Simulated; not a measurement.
**Single-point calculation, with input and output: Ir**

System: Ir (Im-3m, 1 atom in the cell).
Method: DFT, PBE, plane waves, PAW, spin-orbit coupling.

The structure was built on a prototype by a generator; it need not be a known phase. Figures and captions count atoms from 1; the log counts them from 0 in places.

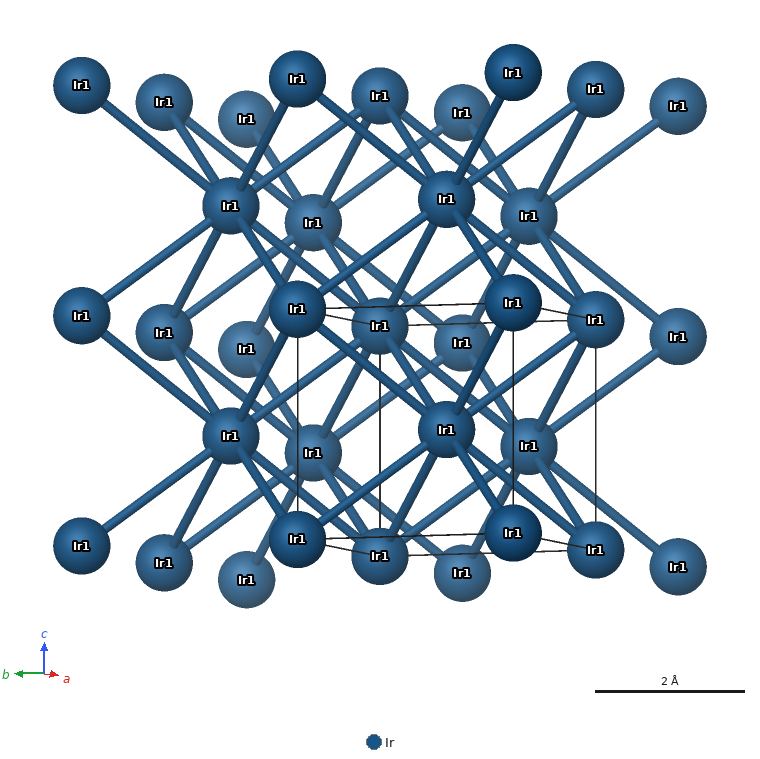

*The structure as given in the input (ball-and-stick view of the cell 2 times as large as that of the calculation, set on its symmetry axes, repeated 2 × 2 × 2, seen at an oblique angle; atoms are numbered from 1 in the order of the input). An atom can appear more than once, as a periodic image.*

Near neighbours in the periodic cell (some may lie outside the picture): Ir has 8 Ir at 2.69 Å.

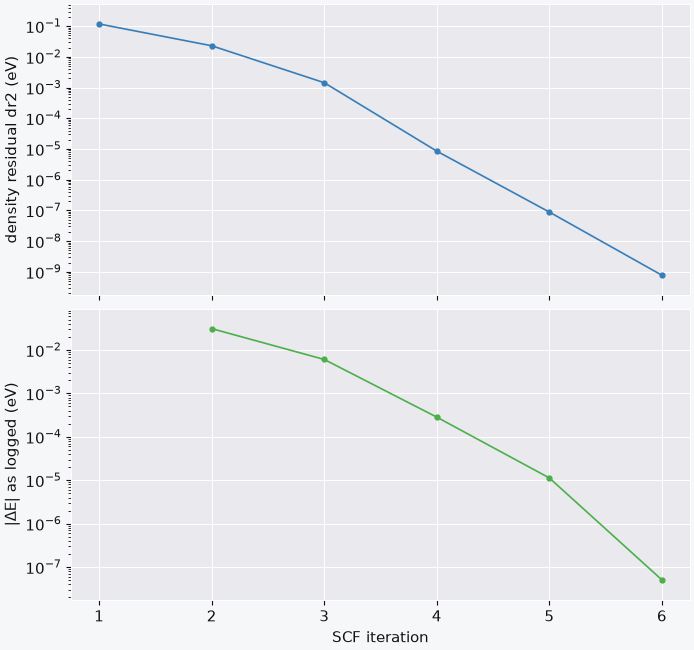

*Convergence of the self-consistent field: density residual dr2 and size of the energy change against the SCF iteration.*

The residual falls at every step.

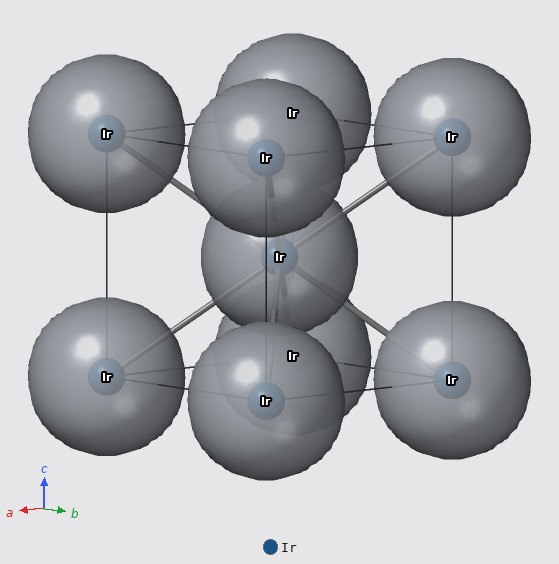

*Isosurface of the valence charge density (pseudo) at 0.8 e/Å³ (grey), seen at an oblique angle. Sticks mark near contacts. The outline is the cell set on symmetry axes.*

At this value the density breaks into separate islands; it holds about 75 % of the electrons treated as valence (semicore included). It is pinched off along the Ir–Ir (2.69 Å) contacts. On the grid the lowest density along these lines, outside the cores, is 0.45 e/Å³ (Ir–Ir, 2.69 Å). The fields are those of the smooth PAW valence density.

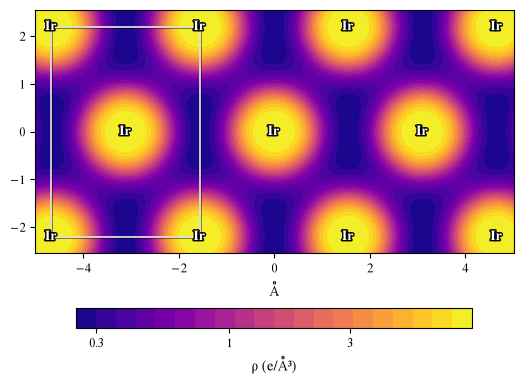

*Valence pseudo-density on the (101) plane of the conventional cell.*

Ir–Ir (2.69 Å): ρ at the midpoint is about 0.45 e/Å³. Away from the nuclei the density in this plane falls to 0.25 e/Å³ at its lowest.

These pictures come from the run below.

**Input file**
```yaml
crystal:
  lattice:
    - [-1.5549320501, 1.5549320501, 1.5549320501]
    - [1.5549320501, -1.5549320501, 1.5549320501]
    - [1.5549320501, 1.5549320501, -1.5549320501]
  atoms:
    - { symbol: Ir, position: [0.0, 0.0, 0.0] }
basis:
  ecutwfc: "700 eV"
  ecutrho_ratio: 4
kpoints:
  mp_grid: { grid: [12, 12, 12] }
hamiltonian:
  xc: pbe
scf:
  occupations: { method: gaussian, width: 0.05 }
output:
  forces: true
  stress: true
  write_density: true
  write_potential: true
  elf: true
  volumetric_format: npy
magnetization:
  noncollinear: true
  spin_orbit: true
```

Launch command:
```bash
dft run input.yaml --threads 4 --pin off --max-ram 9216MiB --backend cpu --events-out ev --progress --plain --runs-dir out
```

**The program's output**
```
Engine: dft, aarch64-unknown-linux-gnu
Pseudopotentials: kind: paw_fr
Pseudopotential: Ir, paw_fr, valence charge 17, recommended cutoff 420 eV (normal), Ir.paw#standard-fr
Functional definition: PBE
  parameter kappa = 0.804
  parameter beta = 0.06672455060314922
  exchange = pbe_x(kappa = kappa, mu = beta*pi^2/3)
  correlation = pbe_c(beta = beta)
non-collinear run that drives no moment, with spin-orbit: no starting moment large enough to seed its density (crystal.atoms[].spin), no starting occupations that ask for one, no magnetisation constraint and no magnetic field, so the semilocal B_xc is pinned to zero
Crystal: 1 atoms, lattice volume = 15.038 Å³
Basis set: ecut = 700 eV, 627 PW (Γ), exchange–correlation on 48×48×48 points (8 copies of the dense FFT grid, shifted against one another)
Bands: 26, of which v1, the nominal top of the filled ones, is band 17 counted from 1 (16 counted from 0)
Symmetry: 48 space group operations + 48 with time reversal
Magnetic group: BNS 229.141 (UNI 1643), of the structure as read, at distance tolerance 2.5e-5 Å
k-points: 72 of 1728
Projection manifold: j_resolved (fully-relativistic pseudo-atomic orbitals)
Non-local potential: Ir, projectors of the file, l = 0: 3, l = 1: 4, l = 2: 4, l = 3: 2
PAW form: soft (Blöchl's): semilocal exchange-correlation on the pseudo side does not see the compensation charge
PAW one-centre angular grid: Ir, 590 points (default); XC on 64 Gauss nodes
Initial density: superposition of atomic densities (chi_scale 0.1, normalization cell)
Initial wavefunctions: pseudopotential atomic-orbital guess
Functional: x = pbe(κ = 0.804, μ = 0.2195149727645171), c = pbe(β = 0.06672455060314922)
SCF iter   1: F=—  HF=-11966.619360 eV  |F-HF|=—  |Δ(HF+E_count)|=         —  Δρ=3.32e-2  dr2=1.18e-1  dr2_m=0.00e0 (ungated)  ethr=3.10e-3  |M|=0.00e0 ∫|m|=0.00e0 μB  |m|>n=0.0e0 m-floor=0.0e0 τ_xc=0.0e0  β_m=0.30  ⟨swp⟩=6.2  Hψ=4465  notcnv=0  defer=26
preconditioner: auto → none  [metal: Δε(μ)=0.016 eV  Ē_g=13.291 eV  σ=0.050 eV  W_gap=0.18  n_scr=0 (ndim 8)  ℏωp=28.7 eV  f_vac=0.000  D(μ)=1.87/eV (n_scr^D=18)]
SCF iter   2: F=—  HF=-11966.588332 eV  |F-HF|=—  |Δ(HF+E_count)|=   3.10e-2  Δρ=1.86e-2  dr2=2.30e-2  dr2_m=0.00e0 (ungated)  ethr=6.93e-4  |M|=0.00e0 ∫|m|=0.00e0 μB  |m|>n=0.0e0 m-floor=0.0e0 τ_xc=0.0e0  β_m=0.42  ⟨swp⟩=2.2  Hψ=1465  notcnv=0  defer=252
SCF iter   3: F=—  HF=-11966.582296 eV  |F-HF|=—  |Δ(HF+E_count)|=   6.04e-3  Δρ=6.89e-3  dr2=1.44e-3  dr2_m=0.00e0 (ungated)  ethr=1.35e-4  |M|=0.00e0 ∫|m|=0.00e0 μB  |m|>n=0.0e0 m-floor=0.0e0 τ_xc=0.0e0  β_m=0.64  ⟨swp⟩=2.0  Hψ=1298  notcnv=0  defer=254
SCF iter   4: F=—  HF=-11966.582011 eV  |F-HF|=—  |Δ(HF+E_count)|=   2.84e-4  Δρ=3.05e-4  dr2=8.51e-6  dr2_m=0.00e0 (ungated)  ethr=8.49e-6  |M|=0.00e0 ∫|m|=0.00e0 μB  |m|>n=0.0e0 m-floor=0.0e0 τ_xc=0.0e0  β_m=0.82  ⟨swp⟩=1.9  Hψ=1087  notcnv=0  defer=254
SCF iter   5: F=—  HF=-11966.582023 eV  |F-HF|=—  |Δ(HF+E_count)|=   1.13e-5  Δρ=5.17e-5  dr2=8.83e-8  dr2_m=0.00e0 (ungated)  ethr=5.88e-10  |M|=0.00e0 ∫|m|=0.00e0 μB  |m|>n=0.0e0 m-floor=0.0e0 τ_xc=0.0e0  β_m=0.90  ⟨swp⟩=10.0  Hψ=6765  notcnv=0
SCF iter   6: F=-11966.582023 eV  HF=-11966.582023 eV  |F-HF|=3.51e-10  |Δ(HF+E_count)|=   5.08e-8  Δρ=4.40e-6  dr2=7.74e-10  dr2_m=0.00e0 (ungated)  ethr=5.19e-10  |M|=0.00e0 ∫|m|=0.00e0 μB  |m|>n=0.0e0 m-floor=0.0e0 τ_xc=0.0e0  ⟨swp⟩=5.0  Hψ=4907  notcnv=0
SCF 1 converged in 6 iterations: F = -11966.582023 eV  dr2 = 7.74e-10
  greatest PAW one-centre occupation: 1.000 electrons in one spin orbital (limit 2), on the Ir atom at site 0 (counted from 0), in its partial waves of l = 0
SCF converged after 6 iterations
Magnetization: |M| = 0.0000 μB,  M = (+0.0000, +0.0000, +0.0000) μB
Absolute magnetization: 0.0000 μB (∫|m|)
  site 0: m = (+0.0000, +0.0000, +0.0000) μB, |m| = 0.0000 μB  (R = 1.11 Å)
Free energy (F): -11966.582023 eV
Harris-Foulkes:  -11966.582023 eV  (|F-HF|=3.51e-10)
Internal energy: -11966.579651 eV  (E = F + TS)
E sigma→0 (E₀):  -11966.580837 eV
Entropy (-TS):   -0.002371 eV (-2.371 meV/atom)
Fermi energy:    23.846251 eV
--- Per-component energies (eV) ---
  E_band       = -112.187051
  E_kinetic    = 621.968786
  E_local      = -1134.321602  (includes V_loc(G=0)·N_el)
  E_nonlocal   = 65.249318
  E_hartree    = 431.689274
  E_xc         = -267.093961
  E_vxc        = -299.020762  (∫ρ·V_xc dr)
  E_paw        = -9249.132077  (= ΣΔE_a)
  E_vpaw       = -229.441071  (= ΣTr[D̂ρ^β])
  E_aug_tail   = -0.000021  (compensation charges beyond the density's cutoff)
  E_ewald      = -2434.939369
  E_smearing   = -0.002371  (= −TS)
  E_closure    = 0.000000  (closes the sum)
  Σ components = -11966.582023   (vs F -11966.582023, Δ=0.00e0)
--- Forces (eV/Å), atoms counted from 1 ---
  atom   1  Ir    -0.00000000     0.00000000     0.00000000
  max |Σ_I F_I| component: 1.68e-29 eV/Å
--- Stress (GPa, compression-positive) ---
        1.489865       0.000000       0.000000
        0.000000       1.489865      -0.000000
       -0.000000      -0.000000       1.489865
  P = ⅓ Tr σ = 1.4899 GPa (14.899 kbar)
--- Band table (eV; the first three rows and the last of 72) ---
  k-point 0: bands = ["-68.3667", "-68.3667", "-35.0776", "-35.0776", "-21.3655", "-21.3655", "-21.3655", "-21.3655", "13.4597", "13.4597", "19.9618", "19.9618", "19.9618", "19.9618", "20.7825", "20.7825", "23.3472", "23.3472", "23.3472", "23.3472", "39.9156", "39.9156", "39.9269", "39.9269", "39.9269", "39.9269"]
  k-point 1: bands = ["-68.3630", "-68.3630", "-35.0883", "-35.0883", "-21.4086", "-21.4086", "-21.3742", "-21.3742", "13.7647", "13.7647", "19.9010", "19.9010", "20.0488", "20.0488", "20.8667", "20.8667", "23.1625", "23.1625", "23.3637", "23.3637", "40.0919", "40.0919", "40.3235", "40.3235", "40.4027", "40.4027"]
  k-point 2: bands = ["-68.3529", "-68.3529", "-35.1175", "-35.1175", "-21.5247", "-21.5247", "-21.3977", "-21.3977", "14.6089", "14.6089", "19.6600", "19.6600", "20.0530", "20.0530", "21.4320", "21.4320", "22.8457", "22.8457", "23.4312", "23.4312", "40.1268", "40.1268", "40.6845", "40.6845", "41.7571", "41.7571"]
  k-point 71: bands = ["-68.2679", "-68.2679", "-35.3424", "-35.3424", "-21.9653", "-21.9653", "-21.9653", "-21.9653", "17.0030", "17.0030", "17.0030", "17.0030", "24.9040", "24.9040", "24.9040", "24.9040", "25.8762", "25.8762", "29.4871", "29.4871", "32.2196", "32.2196", "32.2196", "32.2196", "37.9169", "37.9169"]
```

**File rho_z.tsv**
```
# z_ang	rho[e/angstrom^3]	m_x[e/angstrom^3]	m_y[e/angstrom^3]	m_z[e/angstrom^3]	m_norm[e/angstrom^3]
# format = dft-planar-average/11
# lattice	-1.554932050	1.554932050	1.554932050
# lattice	1.554932050	-1.554932050	1.554932050
# lattice	1.554932050	1.554932050	-1.554932050
# sites	1
# site	77	0.000000000	0.000000000	0.000000000
0.000000	2.081785e0	0.000000e0	0.000000e0	0.000000e0	0.000000e0
0.112218	2.048213e0	0.000000e0	0.000000e0	0.000000e0	0.000000e0
0.224435	1.946716e0	0.000000e0	0.000000e0	0.000000e0	0.000000e0
0.336653	1.778206e0	0.000000e0	0.000000e0	0.000000e0	0.000000e0
0.448870	1.552655e0	0.000000e0	0.000000e0	0.000000e0	0.000000e0
0.561088	1.292980e0	0.000000e0	0.000000e0	0.000000e0	0.000000e0
0.673305	1.031081e0	0.000000e0	0.000000e0	0.000000e0	0.000000e0
0.785523	7.984273e-1	0.000000e0	0.000000e0	0.000000e0	0.000000e0
0.897740	6.160252e-1	0.000000e0	0.000000e0	0.000000e0	0.000000e0
1.009958	4.902384e-1	0.000000e0	0.000000e0	0.000000e0	0.000000e0
1.122176	4.142608e-1	0.000000e0	0.000000e0	0.000000e0	0.000000e0
1.234393	3.746881e-1	0.000000e0	0.000000e0	0.000000e0	0.000000e0
1.346611	3.622438e-1	0.000000e0	0.000000e0	0.000000e0	0.000000e0
1.458828	3.746881e-1	0.000000e0	0.000000e0	0.000000e0	0.000000e0
1.571046	4.142608e-1	0.000000e0	0.000000e0	0.000000e0	0.000000e0
1.683263	4.902384e-1	0.000000e0	0.000000e0	0.000000e0	0.000000e0
1.795481	6.160252e-1	0.000000e0	0.000000e0	0.000000e0	0.000000e0
1.907698	7.984273e-1	0.000000e0	0.000000e0	0.000000e0	0.000000e0
2.019916	1.031081e0	0.000000e0	0.000000e0	0.000000e0	0.000000e0
2.132134	1.292980e0	0.000000e0	0.000000e0	0.000000e0	0.000000e0
2.244351	1.552655e0	0.000000e0	0.000000e0	0.000000e0	0.000000e0
2.356569	1.778206e0	0.000000e0	0.000000e0	0.000000e0	0.000000e0
2.468786	1.946716e0	0.000000e0	0.000000e0	0.000000e0	0.000000e0
2.581004	2.048213e0	0.000000e0	0.000000e0	0.000000e0	0.000000e0
```

**File v_z.tsv**
```
# z_ang	v_es[eV]	v_tot[eV]	b_x[eV]	b_y[eV]	b_z[eV]
# format = dft-planar-average/11
# xc	pbe
# density_cutoff_ev	2800
# datasets	Ir=:simpson_from_first_knot:soft
# lattice	-1.554932050	1.554932050	1.554932050
# lattice	1.554932050	-1.554932050	1.554932050
# lattice	1.554932050	1.554932050	-1.554932050
# sites	1
# site	77	0.000000000	0.000000000	0.000000000
0.000000	1.181257e0	-1.571785e1	0.000000e0	0.000000e0	0.000000e0
0.112218	1.516043e0	-1.530318e1	0.000000e0	0.000000e0	0.000000e0
0.224435	2.498206e0	-1.407614e1	0.000000e0	0.000000e0	0.000000e0
0.336653	4.066826e0	-1.209242e1	0.000000e0	0.000000e0	0.000000e0
0.448870	6.134608e0	-9.449592e0	0.000000e0	0.000000e0	0.000000e0
0.561088	8.595516e0	-6.284776e0	0.000000e0	0.000000e0	0.000000e0
0.673305	1.131927e1	-2.781646e0	0.000000e0	0.000000e0	0.000000e0
0.785523	1.413572e1	8.172672e-1	0.000000e0	0.000000e0	0.000000e0
0.897740	1.682548e1	4.218620e0	0.000000e0	0.000000e0	0.000000e0
1.009958	1.913987e1	7.121055e0	0.000000e0	0.000000e0	0.000000e0
1.122176	2.085958e1	9.277938e0	0.000000e0	0.000000e0	0.000000e0
1.234393	2.187172e1	1.056039e1	0.000000e0	0.000000e0	0.000000e0
1.346611	2.219630e1	1.097661e1	0.000000e0	0.000000e0	0.000000e0
1.458828	2.187172e1	1.056039e1	0.000000e0	0.000000e0	0.000000e0
1.571046	2.085958e1	9.277938e0	0.000000e0	0.000000e0	0.000000e0
1.683263	1.913987e1	7.121055e0	0.000000e0	0.000000e0	0.000000e0
1.795481	1.682548e1	4.218620e0	0.000000e0	0.000000e0	0.000000e0
1.907698	1.413572e1	8.172672e-1	0.000000e0	0.000000e0	0.000000e0
2.019916	1.131927e1	-2.781646e0	0.000000e0	0.000000e0	0.000000e0
2.132134	8.595516e0	-6.284776e0	0.000000e0	0.000000e0	0.000000e0
2.244351	6.134608e0	-9.449592e0	0.000000e0	0.000000e0	0.000000e0
2.356569	4.066826e0	-1.209242e1	0.000000e0	0.000000e0	0.000000e0
2.468786	2.498206e0	-1.407614e1	0.000000e0	0.000000e0	0.000000e0
2.581004	1.516043e0	-1.530318e1	0.000000e0	0.000000e0	0.000000e0
```

**Key numbers**

```csv
quantity,value
outcome,converged
space group (tolerance 0.01 Å),Im-3m (229)
electrons treated,17
free energy,−11966.5820 eV
Fermi energy,23.846 eV
net moment of the cell,0.00 μB
integrated absolute moment,0.00 μB
pressure,1.49 GPa
largest force (length of the vector),under 0.001 eV/Å
hardware,"4 threads of Arm Neoverse V1, 24 GiB of memory available, shared host"
wall time,3.2 s (CPU time 12 s)
peak memory,0.45 GiB
```

Settings chosen away from the usual ones: basis.ecutwfc = "700 eV".
